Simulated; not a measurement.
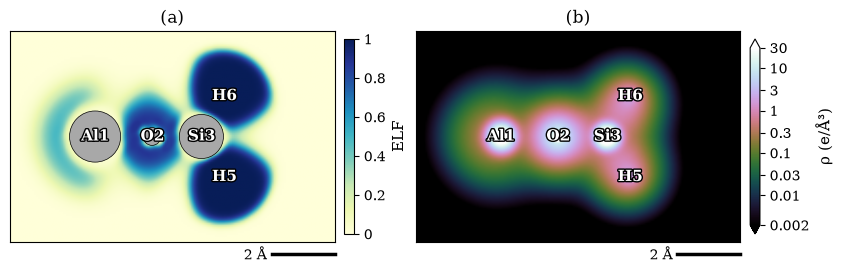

The picture shows: AlH3OSi (SMILES [AlH][O][SiH2+]) (charge +1, doublet). (a) electron localisation function; (b) total electron density on the plane of atoms O2, Si3 and H5. Grey discs cover the atomic cores in the ELF map.

Geometry: B3LYP-D3(BJ)/6-311G**.

All numbers below come from isolated molecule in a Gaussian basis; Kohn-Sham density functional theory, functional PBE0.

```xyz
6

Al   -1.0225   -2.3452   -3.2946
O    -0.6824   -1.4734   -1.7473
Si   -0.2997   -0.7776   -0.3986
H    -2.3706   -1.8067   -3.9367
H    -0.7619   -1.3660    0.8644
H     0.5633    0.4095   -0.4279
```

### What does the map show?

The plane passes through Al, O, Si and H nuclei.
Si–O (1.57 Å): ρ is about 1.4 e/Å³ halfway; the ELF peaks at about 0.85 between the atoms: a short, strongly polar bond.
Al–O (1.81 Å): the density is about 0.66 e/Å³ at the midpoint; the ELF peaks at about 0.85 in the valence shell of O, 0.6 Å from its nucleus, and is about 0.45 at the midpoint.
Si–H (1.47 Å): ρ is about 0.9 e/Å³ halfway; the ELF climbs to about 1 towards the hydrogen, as it does in any bond to H.
The ELF also peaks beside O2, away from the bonds: non-bonding electrons, paired or unpaired.

Run time: the run behind this (6 atoms in its input) took 15 s (wall time) on one thread of Intel Xeon at 2.5 GHz (Skylake/Cascade Lake). Launch command: `dft run input.yaml --threads 1 --pin off --max-ram 2610MiB --events-out events.jsonl --progress --plain --runs-dir runs`. The host was shared, and the program was a development build.
